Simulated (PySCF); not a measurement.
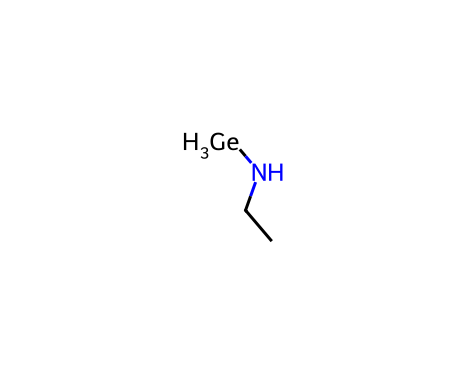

(Drawn from a calculation with PySCF.)

Skeletal drawing of a molecule.

Write the SMILES.

Answer. CC[NH][GeH3]

Give the formula, hydrogens included.

Answer. C2H9GeN.

An optimisation with PBE0-D3(BJ)/def2-SVP gave a structure of which point group?

Answer. C1. Other conformers may differ.

The PBE0-D3(BJ)/def2-SVP geometry optimisation behind this (13 atoms in its input) needed 33 s of wall time on one thread of Arm Neoverse V1, with a peak memory of 0.49 GiB. The host was shared with other jobs, which can slow a run.
